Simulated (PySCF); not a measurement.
# C₂H₉AlS: a tour of settings

Aim: see how C₂H₉AlS (`C[S+](C)[AlH3-]`) answers to the choice of functional, basis, grid and SCF options.

Programs: PySCF 2.14.0, with density-fitted response routines of our own. Each step states its level of theory. These are calculated values for one molecule in the gas phase, unless marked as measured. Atoms are numbered from 0 throughout.

**1. The starting structure**

13 atoms, charge 0, multiplicity 1; geometry from: GFN2-xTB.

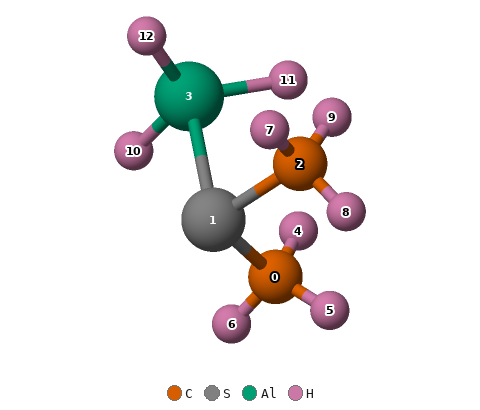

As it starts; carbon orange, sulfur grey, aluminium teal, hydrogen pink, atoms numbered; sticks join atoms by distance.

**2. NMR shieldings: PBE0/pcSseg-1**

The job: settings as JSON, then the geometry in Å.

```
{"job": {"kind": "nmr", "xc": "PBE0", "basis": "pcSseg-1"}, "charge": 0, "multiplicity": 1}
C     -0.337409     1.552255    -0.374480
S     -0.239664     0.384330     1.006678
C     -1.308465    -0.947752     0.399182
Al     1.784939    -0.634366     0.051694
H      0.237146     1.176871    -1.223654
H     -1.378782     1.698494    -0.644372
H      0.089119     2.487376    -0.024557
H     -1.360712    -1.690082     1.189454
H     -2.297551    -0.546074     0.202209
H     -0.879016    -1.390945    -0.498753
H      2.654720     0.659731     0.202933
H      1.190137    -0.933715    -1.382085
H      1.841149    -1.815635     1.078023
```

Method: GIAO PBE0/pcSseg-1 NMR shielding, non-relativistic, gas phase.

Started as:

```console
> OMP_NUM_THREADS=1 python probes_run.py task.json out
```

This one command runs all jobs of the session in turn.

Log:

```text
coarse grid: 11000 points
cycle   1  E = -721.7884233027  dE = -7.364e-03  |g| = 2.355e-01  |ddm| = 2.989e+00
cycle   2  E = -721.7978093558  dE = -9.386e-03  |g| = 1.777e-01  |ddm| = 4.427e-01
cycle   3  E = -721.8050099234  dE = -7.201e-03  |g| = 4.780e-02  |ddm| = 1.757e-01
cycle   4  E = -721.8055978373  dE = -5.879e-04  |g| = 8.240e-03  |ddm| = 5.389e-02
cycle   5  E = -721.8056171167  dE = -1.928e-05  |g| = 1.664e-03  |ddm| = 1.255e-02
cycle   6  E = -721.8056178876  dE = -7.708e-07  |g| = 3.372e-04  |ddm| = 2.625e-03
final grid: 94400 points
cycle   7  E = -721.8309295406  dE = -1.690e-05  |g| = 7.236e-03  |ddm| = 2.163e-02
cycle   8  E = -721.8309230108  dE =  6.530e-06  |g| = 8.833e-03  |ddm| = 1.199e-02
cycle   9  E = -721.8309420080  dE = -1.900e-05  |g| = 3.739e-04  |ddm| = 7.069e-03
cycle  10  E = -721.8309420492  dE = -4.112e-08  |g| = 4.655e-05  |ddm| = 5.294e-04
cycle  11  E = -721.8309420497  dE = -5.496e-10  |g| = 1.658e-05  |ddm| = 8.485e-05
converged SCF energy = -721.8309420497

GIAO shielding tensors (ppm)
atom      isotropic    diamagn.    paramagn.     s11        s22        s33       span
  0 C      158.902     253.010     -94.108    143.612    145.584    187.510     43.899
  1 S      623.315    1058.669    -435.354    457.648    637.664    774.632    316.984
  2 C      158.738     253.075     -94.336    142.386    145.806    188.024     45.638
  3 Al     399.914     794.784    -394.870    362.867    406.190    430.685     67.818
  4 H       28.613      31.045      -2.432     23.089     28.547     34.204     11.115
  5 H       29.785      30.676      -0.892     24.647     27.271     37.436     12.788
  6 H       29.308      30.116      -0.808     24.753     25.881     37.290     12.537
  7 H       29.351      30.178      -0.827     24.911     25.898     37.246     12.334
  8 H       29.665      30.461      -0.796     24.431     27.098     37.464     13.033
  9 H       28.774      31.215      -2.441     23.456     28.454     34.411     10.955
 10 H       27.379      29.477      -2.098     23.802     26.210     32.127      8.325
 11 H       27.737      30.101      -2.363     24.606     27.618     30.988      6.382
 12 H       27.321      29.415      -2.094     23.647     26.031     32.285      8.638
```

It took 9.6 s on 1 thread of Arm Neoverse V1, shared host.

The references, computed at this level on geometries of the same kind, shield at (ppm): 1H TMS 31.72, 13C TMS 186.9, 33S CS2 504, 27Al AlH4- 490.0. Their shielding less the atom's gives the shift. The references are single molecules in the gas phase. Shifts against hydride references such as AlH4− lie on their own scale. Atoms listed in one row are averaged.

```
                 atoms                              environment  σ (ppm)  δ (ppm)
                C0, C2                methyl carbon bonded to S    158.8     28.1
         H10, H11, H12     hydrogen on an aluminium bonded to S    27.48     4.24
H4, H5, H6, H7, H8, H9  hydrogen on a methyl carbon bonded to S    29.25     2.47
                    S1                 sulfur bonded to 2 C, Al      623     -120
                   Al3               aluminium bonded to S, 3 H    399.9     90.1
```

The run also stored atomic charges by several schemes (e):

```
 atoms  Mulliken    IAO  Hirshfeld  ESP fit
C0, C2     -0.37  -0.50      -0.10    -0.43
    S1     -0.10   0.28       0.16     0.00
   Al3      0.60   0.37       0.28     0.67
```

Hirshfeld charges:

C0 -0.10; S1 0.16; C2 -0.10; Al3 0.28; H4 0.05; H5 0.06; H6 0.06; H7 0.06; H8 0.05; H9 0.05; H10 -0.19; H11 -0.19; H12 -0.20

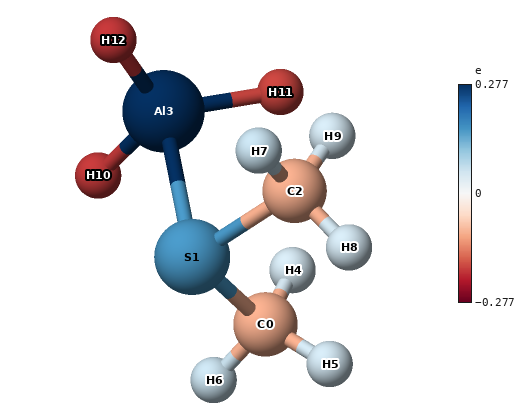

Hirshfeld charges, as colours on the atoms.

Mayer bond orders: C0–S1 0.96, S1–C2 0.97, S1–Al3 0.34.

**3. Excited states and response: PBE0/def2-SVPD**

The job, as its differences from that of step 2:

```diff
@@ -1,2 +1,2 @@
-{"job": {"kind": "nmr", "xc": "PBE0", "basis": "pcSseg-1"}, "charge": 0, "multiplicity": 1}
+{"job": {"kind": "uv", "xc": "PBE0", "basis": "def2-SVPD", "nstates": 6, "ntriplets": 2}, "charge": 0, "multiplicity": 1}
 C     -0.337409     1.552255    -0.374480
```

Method: TDDFT PBE0/def2-SVPD, vertical, gas phase, core orbitals frozen in the response.

Log:

```text
coarse grid: 11000 points
cycle   1  E = -721.5219153213  dE = -3.216e-02  |g| = 2.241e-01  |ddm| = 3.781e+00
cycle   2  E = -721.5313672789  dE = -9.452e-03  |g| = 1.689e-01  |ddm| = 6.644e-01
cycle   3  E = -721.5385667365  dE = -7.199e-03  |g| = 4.582e-02  |ddm| = 2.871e-01
cycle   4  E = -721.5391422444  dE = -5.755e-04  |g| = 9.494e-03  |ddm| = 8.217e-02
cycle   5  E = -721.5391718188  dE = -2.957e-05  |g| = 2.074e-03  |ddm| = 2.242e-02
cycle   6  E = -721.5391731414  dE = -1.323e-06  |g| = 4.221e-04  |ddm| = 5.759e-03
final grid: 94400 points
cycle   7  E = -721.6200195453  dE = -2.419e-05  |g| = 7.100e-03  |ddm| = 6.754e-02
cycle   8  E = -721.6200127645  dE =  6.781e-06  |g| = 8.665e-03  |ddm| = 1.972e-02
cycle   9  E = -721.6200323652  dE = -1.960e-05  |g| = 4.297e-04  |ddm| = 1.113e-02
cycle  10  E = -721.6200324292  dE = -6.404e-08  |g| = 6.739e-05  |ddm| = 1.050e-03
cycle  11  E = -721.6200324307  dE = -1.495e-09  |g| = 1.681e-05  |ddm| = 1.763e-04
cycle  12  E = -721.6200324308  dE = -8.561e-11  |g| = 6.339e-06  |ddm| = 5.202e-05
converged SCF energy = -721.6200324308

Static polarisability (au): isotropic 78.817, principal 70.190 81.477 84.784

Singlet excitations
state   eV       nm        f      main configurations
  1   6.3090    196.5   0.00786   H->L 0.88
  2   6.3463    195.4   0.00072   H->L+1 0.68, H-2->L+1 0.14, H-1->L 0.09
  3   6.5667    188.8   0.00292   H-1->L 0.80, H->L+1 0.08
  4   6.8358    181.4   0.00659   H-1->L+1 0.87, H-2->L 0.09
  5   6.9348    178.8   0.00297   H-2->L+1 0.77, H->L+1 0.19
  6   7.0198    176.6   0.08241   H->L+3 0.55, H->L+2 0.20, H-2->L 0.18

Triplet excitations (Tamm-Dancoff, eV): 5.8445 5.9647
```

It took 13 s on 1 thread of Arm Neoverse V1, shared host; peak memory 0.7 GiB.

The orbitals next to the gap, with their largest atomic shares:

```csv
orbital,eV,atoms
HOMO−3,-9.80,"S1 46 %, C0 12 %, C2 12 %"
HOMO−2,-8.19,"S1 47 %, H11 17 %, Al3 17 %"
HOMO−1,-7.74,"Al3 37 %, H10 31 %, H12 23 %"
HOMO,-7.53,"Al3 31 %, H11 20 %, H12 17 %"
LUMO,0.02,"Al3 29 %, S1 26 %, C2 7 %"
LUMO+1,0.10,"S1 52 %, C0 12 %, C2 12 %"
LUMO+2,0.54,"S1 42 %, Al3 12 %, C0 9 %"
```

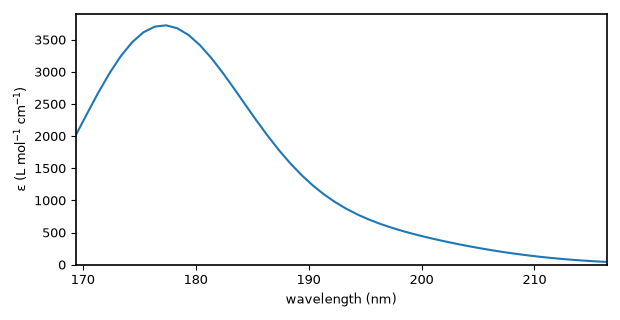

Absorption spectrum: each of the 6 states is a Gaussian band of 0.4 eV half-width at 1/e. Beyond the last state computed it falls off for lack of states.

Ground-state properties from the same run:

```csv
property,computed
dipole moment (D),3.96
polarisability (Å³),11.68
HOMO–LUMO gap (eV),7.55
−ε(HOMO) (eV),7.53
```

**4. Ultraviolet spectrum: wB97X/def2-SVPD**

The job, as its differences from that of step 3:

```diff
@@ -1,2 +1,2 @@
-{"job": {"kind": "uv", "xc": "PBE0", "basis": "def2-SVPD", "nstates": 6, "ntriplets": 2}, "charge": 0, "multiplicity": 1}
+{"job": {"kind": "uv", "xc": "wB97X", "basis": "def2-SVPD", "nstates": 1, "ntriplets": 2, "tda": false, "grid": 3}, "charge": 0, "multiplicity": 1}
 C     -0.337409     1.552255    -0.374480
```

Method: TDDFT wB97X/def2-SVPD, vertical, gas phase, core orbitals frozen in the response.

Log:

```text
coarse grid: 11000 points
cycle   1  E = -721.8377800496  dE =  6.912e-02  |g| = 2.379e-01  |ddm| = 3.732e+00
cycle   2  E = -721.8590069286  dE = -2.123e-02  |g| = 1.102e-01  |ddm| = 5.886e-01
cycle   3  E = -721.8621869524  dE = -3.180e-03  |g| = 3.709e-02  |ddm| = 2.383e-01
cycle   4  E = -721.8626568637  dE = -4.699e-04  |g| = 6.839e-03  |ddm| = 7.798e-02
cycle   5  E = -721.8626745798  dE = -1.772e-05  |g| = 1.948e-03  |ddm| = 1.915e-02
cycle   6  E = -721.8626762548  dE = -1.675e-06  |g| = 4.688e-04  |ddm| = 6.334e-03
final grid: 154568 points
cycle   7  E = -721.9511675359  dE = -4.275e-05  |g| = 2.091e-03  |ddm| = 6.890e-02
cycle   8  E = -721.9511689126  dE = -1.377e-06  |g| = 7.055e-04  |ddm| = 9.311e-03
cycle   9  E = -721.9511690809  dE = -1.683e-07  |g| = 4.083e-04  |ddm| = 2.106e-03
cycle  10  E = -721.9511691315  dE = -5.055e-08  |g| = 5.463e-05  |ddm| = 1.057e-03
cycle  11  E = -721.9511691340  dE = -2.488e-09  |g| = 1.840e-05  |ddm| = 2.584e-04
cycle  12  E = -721.9511691342  dE = -2.021e-10  |g| = 5.009e-06  |ddm| = 7.155e-05
converged SCF energy = -721.9511691342

Static polarisability (au): isotropic 77.822, principal 69.919 80.833 82.714

Singlet excitations
state   eV       nm        f      main configurations
  1   6.6860    185.4   0.00121   H->L+2 0.34, H-2->L+2 0.30

Triplet excitations (Tamm-Dancoff, eV): 6.2849 6.3855
```

Wall time 16 s (1 thread of Arm Neoverse V1, shared host); peak memory 0.74 GiB.

In short: HOMO -9.95 eV, LUMO 1.81 eV; lowest singlet 6.69 eV.

**5. Shielding tensors: PBE0/pcSseg-1**

The job, as its differences from that of step 4:

```diff
@@ -1,2 +1,2 @@
-{"job": {"kind": "uv", "xc": "wB97X", "basis": "def2-SVPD", "nstates": 1, "ntriplets": 2, "tda": false, "grid": 3}, "charge": 0, "multiplicity": 1}
+{"job": {"kind": "nmr", "xc": "PBE0", "basis": "pcSseg-1", "pop": true, "scf": {"aux": "def2-qzvpp-jkfit"}}, "charge": 0, "multiplicity": 1}
 C     -0.337409     1.552255    -0.374480
```

Method: GIAO PBE0/pcSseg-1 NMR shielding, non-relativistic, gas phase.

Log:

```text
final grid: 94400 points
cycle   1  E = -721.8142856958  dE = -7.890e-03  |g| = 2.308e-01  |ddm| = 2.987e+00
cycle   2  E = -721.8239263426  dE = -9.641e-03  |g| = 1.683e-01  |ddm| = 4.372e-01
cycle   3  E = -721.8303638439  dE = -6.438e-03  |g| = 4.732e-02  |ddm| = 1.692e-01
cycle   4  E = -721.8309380784  dE = -5.742e-04  |g| = 8.218e-03  |ddm| = 5.288e-02
cycle   5  E = -721.8309570202  dE = -1.894e-05  |g| = 1.646e-03  |ddm| = 1.239e-02
cycle   6  E = -721.8309577790  dE = -7.588e-07  |g| = 3.371e-04  |ddm| = 2.595e-03
cycle   7  E = -721.8309578068  dE = -2.784e-08  |g| = 6.550e-05  |ddm| = 5.122e-04
cycle   8  E = -721.8309578081  dE = -1.277e-09  |g| = 2.038e-05  |ddm| = 1.136e-04
cycle   9  E = -721.8309578082  dE = -9.322e-11  |g| = 7.899e-06  |ddm| = 2.543e-05
converged SCF energy = -721.8309578082

GIAO shielding tensors (ppm)
atom      isotropic    diamagn.    paramagn.     s11        s22        s33       span
  0 C      158.903     253.010     -94.107    143.612    145.584    187.511     43.899
  1 S      623.314    1058.669    -435.355    457.654    637.660    774.628    316.974
  2 C      158.739     253.075     -94.335    142.387    145.806    188.025     45.638
  3 Al     399.915     794.784    -394.869    362.870    406.191    430.684     67.814
  4 H       28.613      31.045      -2.432     23.089     28.547     34.204     11.115
  5 H       29.785      30.676      -0.892     24.647     27.272     37.436     12.788
  6 H       29.308      30.116      -0.808     24.753     25.881     37.290     12.537
  7 H       29.351      30.178      -0.827     24.911     25.898     37.246     12.334
  8 H       29.665      30.461      -0.796     24.431     27.098     37.465     13.033
  9 H       28.774      31.215      -2.441     23.456     28.454     34.411     10.955
 10 H       27.379      29.477      -2.098     23.802     26.210     32.126      8.325
 11 H       27.737      30.101      -2.363     24.606     27.618     30.988      6.382
 12 H       27.321      29.415      -2.094     23.647     26.031     32.285      8.638
```

It took 9.3 s on 1 thread of Arm Neoverse V1, shared host.

In short: δ C0 28.1, S1 -120, Al3 90.1, H10 4.24, H4 2.47 ppm (means over like atoms).

[end of part 1 of 2]
